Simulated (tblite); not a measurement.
**Geometry relaxation of C3H2AgFN (charge +1) (part 1 of 3)**

The run: geometry relaxation of C3H2AgFN, charge +1. Method and program: GFN2-xTB geometry optimisation, gas phase (tblite 0.8.0).

The run did not end well.

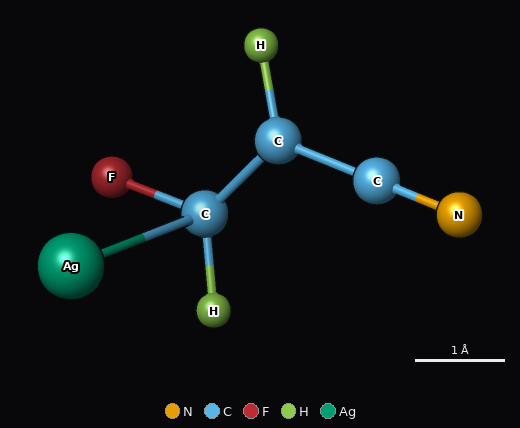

The starting structure (ball-and-stick view, seen at a tilt). Sticks mark near contacts. Bond lengths as drawn: Ag–C 2.31 Å, C–C 1.34 to 1.39 Å, C–F 1.31 Å, C–H 1.10 Å and C–N 1.19 Å.

### Input file
```
{"job": {"kind": "relax", "xc": "GFN2-xTB", "basis": "xTB"}, "charge": 1, "multiplicity": 1}
N      2.549100    -0.353900    -0.043500
C      1.423200     0.030500    -0.032400
C      0.110300     0.484100     0.020500
C     -0.942500    -0.342300    -0.040100
F     -2.184200     0.070400     0.004800
H     -0.095600     1.568200     0.054300
H     -0.850900    -1.440900    -0.075400
Ag    -1.276300    -0.920300     2.174400
```

The first line tells a small driver script what to run in tblite; the rest is the geometry in Å.

Hardware: 1 CPU thread, shared host.

Launch command:
```bash
OMP_NUM_THREADS=1 python <driver script> task.json out
```

### The program's output
```
step      E/eV     max force
  0    -501.53652    5.649
  1    -500.79497   20.318
  2    -501.71312    1.820
  3    -501.74017    0.661
  4    -501.76885    1.085
  5    -501.78989    1.419
  6    -501.81972    0.954
  7    -501.82992    0.307
  8    -501.83699    0.409
  9    -501.84210    0.595
 10    -501.84894    0.536
 11    -501.85394    0.240
 12    -501.85783    0.205
 13    -501.86218    0.426
 14    -501.86927    0.605
 15    -501.87938    0.583
 16    -501.89416    0.423
 17    -501.91560    0.670
 18    -501.94426    0.756
 19    -501.96648    0.537
 20    -501.97728    0.450
 21    -501.98530    0.210
 22    -501.98889    0.166
 23    -501.99170    0.331
 24    -501.99528    0.307
 25    -501.99991    0.217
 26    -502.00202    0.166
 27    -502.00283    0.115
 28    -502.00371    0.095
 29    -502.00507    0.149
 30    -502.00709    0.163
 31    -502.00913    0.234
 32    -502.01088    0.222
 33    -502.01291    0.214
 34    -502.01571    0.202
 35    -502.01861    0.202
 36    -502.02042    0.153
 37    -502.02127    0.091
 38    -502.02166    0.062
 39    -502.02212    0.075
 40    -502.02286    0.117
 41    -502.02383    0.151
 42    -502.02515    0.172
 43    -502.02725    0.175
 44    -502.03093    0.176
 45    -502.03724    0.367
 46    -502.04500    0.637
 47    -502.03804    0.465
 48    -502.03392    0.304
 49    -502.03871    0.384
 50    -502.04591    0.532
 51    -502.03917    0.416
 52    -502.03466    0.293
 53    -502.03946    0.384
 54    -502.04646    0.529
 55    -502.03974    0.401
 56    -502.03506    0.285
 57    -502.03995    0.380
 58    -502.04695    0.522
 59    -502.04013    0.388
 60    -502.03533    0.280
 61    -502.04029    0.375
 62    -502.04733    0.515
 63    -502.04042    0.378
 64    -502.03552    0.277
 65    -502.04055    0.371
 66    -502.04763    0.509
 67    -502.04064    0.371
 68    -502.03566    0.274
 69    -502.04075    0.366
 70    -502.04788    0.503
 71    -502.04082    0.366
 72    -502.03578    0.271
 73    -502.04091    0.363
 74    -502.04809    0.500
 75    -502.04097    0.362
 76    -502.03588    0.269
 77    -502.04104    0.360
 78    -502.04827    0.497
 79    -502.04109    0.359
 80    -502.03596    0.266
 81    -502.04116    0.357
 82    -502.04843    0.494
 83    -502.04120    0.357
 84    -502.03603    0.265
 85    -502.04125    0.355
 86    -502.04857    0.493
 87    -502.04129    0.355
 88    -502.03609    0.263
 89    -502.04134    0.353
 90    -502.04869    0.491
 91    -502.04137    0.353
 92    -502.03614    0.262
 93    -502.04142    0.352
 94    -502.04880    0.490
 95    -502.04145    0.351
 96    -502.03619    0.261
 97    -502.04149    0.350
 98    -502.04890    0.489
 99    -502.04151    0.350
100    -502.03623    0.260
101    -502.04155    0.349
102    -502.04899    0.488
103    -502.04157    0.349
104    -502.03626    0.258
105    -502.04160    0.346
106    -502.04907    0.486
107    -502.04163    0.346
108    -502.03630    0.256
109    -502.04166    0.342
110    -502.04914    0.485
111    -502.04167    0.349
112    -502.03633    0.247
113    -502.04168    0.320
114    -502.04921    0.483
115    -502.04173    0.377
116    -502.03618    0.166
117    -502.04158    0.262
118    -502.04905    0.413
119    -502.04171    0.299
120    -502.03638    0.243
121    -502.04178    0.327
122    -502.04930    0.467
123    -502.04179    0.330
124    -502.03642    0.249
125    -502.04181    0.335
126    -502.04936    0.474
127    -502.04183    0.333
128    -502.03643    0.249
129    -502.04184    0.335
130    -502.04941    0.474
131    -502.04186    0.333
132    -502.03645    0.249
133    -502.04187    0.335
134    -502.04945    0.474
135    -502.04188    0.332
136    -502.03647    0.249
137    -502.04190    0.335
138    -502.04949    0.474
139    -502.04191    0.331
140    -502.03648    0.250
141    -502.04192    0.341
142    -502.04952    0.474
143    -502.04193    0.325
144    -502.03650    0.258
145    -502.04194    0.360
146    -502.04960    0.476
147    -502.04197    0.307
148    -502.03648    0.279
149    -502.04191    0.386
150    -502.04955    0.511
151    -502.04197    0.340
152    -502.03652    0.252
153    -502.04198    0.333
154    -502.04962    0.468
155    -502.04200    0.323
156    -502.03654    0.239
157    -502.04201    0.317
158    -502.04966    0.450
159    -502.04202    0.313
160    -502.03655    0.232
161    -502.04203    0.310
162    -502.04969    0.442
163    -502.04204    0.307
164    -502.03657    0.228
165    -502.04205    0.305
166    -502.04972    0.435
167    -502.04206    0.301
168    -502.03658    0.225
169    -502.04207    0.299
170    -502.04975    0.428
171    -502.04208    0.296
172    -502.03659    0.221
173    -502.04209    0.294
174    -502.04979    0.421
175    -502.04209    0.291
176    -502.03660    0.218
177    -502.04211    0.289
178    -502.04982    0.414
179    -502.04211    0.286
180    -502.03661    0.215
181    -502.04213    0.284
182    -502.04985    0.407
183    -502.04213    0.281
184    -502.03662    0.211
185    -502.04214    0.279
186    -502.04988    0.401
187    -502.04215    0.276
188    -502.03663    0.208
189    -502.04216    0.274
190    -502.04991    0.395
191    -502.04217    0.270
192    -502.03664    0.205
193    -502.04218    0.269
194    -502.04995    0.389
195    -502.04219    0.266
196    -502.03665    0.202
197    -502.04220    0.264
198    -502.04998    0.383
199    -502.04221    0.261
200    -502.03666    0.198
201    -502.04222    0.260
202    -502.05001    0.377
203    -502.04222    0.257
204    -502.03667    0.196
205    -502.04224    0.256
206    -502.05004    0.373
207    -502.04224    0.254
208    -502.03668    0.194
209    -502.04225    0.252
210    -502.05007    0.369
211    -502.04226    0.251
212    -502.03669    0.192
213    -502.04227    0.249
214    -502.05010    0.365
215    -502.04228    0.248
216    -502.03670    0.190
217    -502.04228    0.246
218    -502.05012    0.365
219    -502.04229    0.250
220    -502.03670    0.183
221    -502.04228    0.226
222    -502.05013    0.356
223    -502.04230    0.258
224    -502.03670    0.163
225    -502.04228    0.214
226    -502.05012    0.333
227    -502.04230    0.231
228    -502.03672    0.185
229    -502.04231    0.243
230    -502.05016    0.360
231    -502.04232    0.244
232    -502.03673    0.188
233    -502.04233    0.245
234    -502.05018    0.361
235    -502.04233    0.244
236    -502.03673    0.187
237    -502.04234    0.244
238    -502.05019    0.360
239    -502.04234    0.244
240    -502.03674    0.187
241    -502.04234    0.243
242    -502.05021    0.360
243    -502.04235    0.243
244    -502.03675    0.187
245    -502.04235    0.243
246    -502.05022    0.359
247    -502.04236    0.243
248    -502.03675    0.186
249    -502.04236    0.244
250    -502.05023    0.360
251    -502.04236    0.243
252    -502.03676    0.187
253    -502.04237    0.244
254    -502.05024    0.360
255    -502.04237    0.243
256    -502.03676    0.186
257    -502.04237    0.243
258    -502.05024    0.359
259    -502.04237    0.242
260    -502.03676    0.186
261    -502.04238    0.243
262    -502.05025    0.359
263    -502.04238    0.242
264    -502.03677    0.186
265    -502.04238    0.242
266    -502.05025    0.358
267    -502.04238    0.241
268    -502.03677    0.185
269    -502.04238    0.242
270    -502.05025    0.358
271    -502.04238    0.241
272    -502.03677    0.185
273    -502.02833    0.238
274    -502.03685    0.187
275    -502.04256    0.244
276    -502.03690    0.194
277    -502.02849    0.215
278    -502.03693    0.191
279    -502.04262    0.242
280    -502.03697    0.188
281    -502.02861    0.208
282    -502.03698    0.189
283    -502.04265    0.240
284    -502.03701    0.185
285    -502.02870    0.205
286    -502.03701    0.188
287    -502.04266    0.240
288    -502.03704    0.184
289    -502.02877    0.204
290    -502.03704    0.189
291    -502.04267    0.240
292    -502.03706    0.183
293    -502.02882    0.202
294    -502.03705    0.189
295    -502.04268    0.240
296    -502.03707    0.181
297    -502.02885    0.201
298    -502.03706    0.190
299    -502.04268    0.239
300    -502.03709    0.178
301    -502.02888    0.201
302    -502.03707    0.192
303    -502.04269    0.235
304    -502.03710    0.169
305    -502.02891    0.199
306    -502.03707    0.196
307    -502.04270    0.223
308    -502.03713    0.132
309    -502.02882    0.226
310    -502.03672    0.314
311    -502.04188    0.354
312    -502.04979    0.478
313    -502.04226    0.286
314    -502.03706    0.113
315    -502.04247    0.224
316    -502.05039    0.373
317    -502.04247    0.224
318    -502.03704    0.108
319    -502.04248    0.218
320    -502.05042    0.364
321    -502.04248    0.217
322    -502.03703    0.110
323    -502.04248    0.217
324    -502.05043    0.362
325    -502.04249    0.212
326    -502.03701    0.106
327    -502.04246    0.238
328    -502.05041    0.374
329    -502.04248    0.216
330    -502.03702    0.110
331    -502.04248    0.219
332    -502.05044    0.360
333    -502.04248    0.214
334    -502.03703    0.114
335    -502.04249    0.213
336    -502.05045    0.355
337    -502.04249    0.212
338    -502.03703    0.116
339    -502.04249    0.211
340    -502.05045    0.352
341    -502.04249    0.211
342    -502.03703    0.116
343    -502.04249    0.211
344    -502.05045    0.351
345    -502.04249    0.211
346    -502.03703    0.116
347    -502.04249    0.211
348    -502.05045    0.351
349    -502.04249    0.211
350    -502.03703    0.116
```

### Trajectory as extended XYZ (Å, eV, eV/Å), 57 of the 351 frames kept, from step=0 to step=350
```
8
Properties=species:S:1:pos:R:3:forces:R:3 step=0 energy=-501.53652
N     2.5491   -0.3539   -0.0435   -4.6650   1.6230  -0.0110
C     1.4232    0.0305   -0.0324    5.3630  -1.7740   0.0090
C     0.1103    0.4841    0.0205   -0.7220   1.1330   0.1720
C    -0.9425   -0.3423   -0.0401    1.0430  -1.1470   0.4650
F    -2.1842    0.0704    0.0048   -1.3540   0.6260  -0.2710
H    -0.0956    1.5682    0.0543    0.3480  -0.3090  -0.2040
H    -0.8509   -1.4409   -0.0754   -0.0650  -0.1600  -0.6500
Ag   -1.2763   -0.9203    2.1744    0.0540   0.0090   0.4890
8
Properties=species:S:1:pos:R:3:forces:R:3 step=6 energy=-501.81972
N     2.5135   -0.3362   -0.0571    0.9200  -0.2420  -0.0740
C     1.4428    0.0419   -0.0118   -0.8940   0.1950   0.0980
C     0.0999    0.4925    0.0477   -0.1030   0.0070   0.1400
C    -0.9350   -0.3829    0.0385    0.0210  -0.1820  -0.2310
F    -2.2010    0.0839   -0.0358    0.0860  -0.1010  -0.0150
H    -0.0541    1.5759    0.0189   -0.0320  -0.2110  -0.0080
H    -0.8611   -1.4721   -0.2000   -0.0450   0.4340  -0.0940
Ag   -1.2718   -0.9070    2.2621    0.0470   0.0990   0.1860
8
Properties=species:S:1:pos:R:3:forces:R:3 step=12 energy=-501.85783
N     2.5267   -0.3147   -0.0720    0.1620  -0.0530  -0.0010
C     1.4375    0.0179    0.0158   -0.1320   0.0690   0.0160
C     0.0967    0.4700    0.0913   -0.0720  -0.0210  -0.0610
C    -0.9450   -0.3905    0.0131   -0.0490  -0.1290  -0.0120
F    -2.2058    0.0658   -0.0594   -0.0120   0.0750  -0.0300
H    -0.0606    1.5440    0.0213    0.0080   0.0600   0.1960
H    -0.8684   -1.4379   -0.2940    0.0000  -0.1490  -0.0320
Ag   -1.2480   -0.8588    2.3466    0.0960   0.1480  -0.0770
8
Properties=species:S:1:pos:R:3:forces:R:3 step=19 energy=-501.96648
N     2.5267   -0.2455   -0.0702   -0.4680   0.0430   0.0490
C     1.4084   -0.0258    0.0575    0.5090  -0.1620  -0.0580
C     0.0405    0.3423    0.1784    0.1920  -0.0680   0.3480
C    -0.9919   -0.4845   -0.1394    0.0650   0.2670   0.1250
F    -2.2100    0.0442   -0.1692   -0.2190  -0.1810  -0.0550
H    -0.1116    1.4131    0.3620   -0.1580  -0.0300  -0.1500
H    -0.9287   -1.4943   -0.5519   -0.0230   0.0860  -0.0650
Ag   -1.0003   -0.4538    2.3954    0.1020   0.0450  -0.1940
8
Properties=species:S:1:pos:R:3:forces:R:3 step=25 energy=-501.99991
N     2.5218   -0.2561   -0.0783   -0.0970  -0.0410   0.0090
C     1.4104   -0.0484    0.0885   -0.2020   0.0430   0.0670
C     0.0328    0.3164    0.2524    0.1040   0.1570  -0.0260
C    -1.0011   -0.4812   -0.1436    0.0170  -0.0220  -0.0240
F    -2.2310    0.0128   -0.1918    0.0410   0.0060  -0.0120
H    -0.1500    1.3954    0.3891    0.0320  -0.0910  -0.0080
H    -0.9233   -1.4638   -0.6116    0.0310  -0.0340  -0.0030
Ag   -0.9264   -0.3793    2.3579    0.0740  -0.0180  -0.0050
8
Properties=species:S:1:pos:R:3:forces:R:3 step=31 energy=-502.00913
N     2.4790   -0.2922   -0.0739    0.2090  -0.0970   0.0400
C     1.3811   -0.0503    0.1221   -0.0570   0.0750  -0.0820
C     0.0181    0.3410    0.2625   -0.0740  -0.0310  -0.0010
C    -0.9956   -0.4729   -0.1548   -0.0840  -0.0510   0.0360
F    -2.2291    0.0017   -0.2085   -0.0350  -0.0060  -0.0920
H    -0.1612    1.4160    0.3806   -0.0270   0.0680   0.0200
H    -0.8952   -1.4618   -0.6131    0.0140   0.0680   0.0290
Ag   -0.8639   -0.3858    2.3477    0.0530  -0.0250   0.0500
8
Properties=species:S:1:pos:R:3:forces:R:3 step=38 energy=-502.02166
N     2.4294   -0.3665   -0.0317    0.0010   0.0450   0.0260
C     1.3455   -0.0446    0.1350    0.0370  -0.0380   0.0330
C    -0.0167    0.3737    0.2688   -0.0300  -0.0280  -0.0260
C    -1.0108   -0.4537   -0.1761   -0.0080  -0.0250   0.0010
F    -2.2478   -0.0223   -0.2915    0.0230   0.0230   0.0010
H    -0.1977    1.4491    0.3881   -0.0140   0.0220  -0.0290
H    -0.8514   -1.4426   -0.6148   -0.0500   0.0200   0.0030
Ag   -0.7173   -0.3974    2.3848    0.0410  -0.0190  -0.0080
8
Properties=species:S:1:pos:R:3:forces:R:3 step=44 energy=-502.03093
N     2.3990   -0.3760    0.0771   -0.1380   0.0190   0.0570
C     1.3027   -0.0698    0.1978    0.0170   0.1310  -0.0140
C    -0.0660    0.3728    0.2589    0.0840   0.0100   0.1090
C    -1.0468   -0.4451   -0.2238    0.0010   0.1070  -0.0820
F    -2.2631   -0.0026   -0.4023   -0.0910   0.0620   0.0480
H    -0.2594    1.4526    0.3713    0.0790  -0.1440  -0.0620
H    -0.8873   -1.4313   -0.6522    0.0200  -0.1690  -0.0080
Ag   -0.4461   -0.4047    2.4360    0.0270  -0.0160  -0.0490
8
Properties=species:S:1:pos:R:3:forces:R:3 step=50 energy=-502.04591
N     2.3429   -0.3967    0.2395   -0.5130   0.1210   0.0740
C     1.2370   -0.0833    0.2848    0.1170   0.0630   0.0400
C    -0.1406    0.3692    0.2551    0.1420  -0.0460  -0.0980
C    -1.0940   -0.4274   -0.3094    0.1300   0.1870   0.0480
F    -2.2872    0.0310   -0.5527   -0.0670   0.0490   0.0500
H    -0.3369    1.4520    0.3460    0.0990  -0.2380  -0.0100
H    -0.9379   -1.4320   -0.6918    0.0400  -0.1300  -0.0040
Ag   -0.0502   -0.4169    2.4910    0.0520  -0.0050  -0.1010
8
Properties=species:S:1:pos:R:3:forces:R:3 step=56 energy=-502.03506
N     2.4128   -0.3589    0.0933   -0.2740   0.0670   0.0390
C     1.3112   -0.0618    0.1972    0.0480   0.0300   0.0260
C    -0.0640    0.3656    0.2607    0.0760  -0.0340  -0.0620
C    -1.0530   -0.4445   -0.2278    0.0890   0.0960   0.0350
F    -2.2656    0.0155   -0.3945   -0.0270   0.0180   0.0140
H    -0.2528    1.4474    0.3447    0.0560  -0.1120   0.0040
H    -0.9097   -1.4419   -0.6434    0.0020  -0.0630   0.0040
Ag   -0.4458   -0.4257    2.4325    0.0300  -0.0020  -0.0600
8
Properties=species:S:1:pos:R:3:forces:R:3 step=62 energy=-502.04733
N     2.3424   -0.3967    0.2419   -0.4950   0.1200   0.0740
C     1.2370   -0.0816    0.2853    0.1060   0.0530   0.0380
C    -0.1403    0.3704    0.2534    0.1460  -0.0480  -0.0980
C    -1.0945   -0.4262   -0.3089    0.1290   0.1560   0.0470
F    -2.2878    0.0336   -0.5504   -0.0560   0.0350   0.0430
H    -0.3362    1.4524    0.3399    0.0950  -0.2080   0.0020
H    -0.9376   -1.4327   -0.6882    0.0200  -0.1060  -0.0010
Ag   -0.0499   -0.4234    2.4895    0.0540  -0.0020  -0.1050
```

Run time: the GFN2-xTB geometry optimisation behind this (8 atoms in its input) lasted 1.2 s of wall time on one thread of Arm Neoverse V2. The machine was shared, so the time is rough.
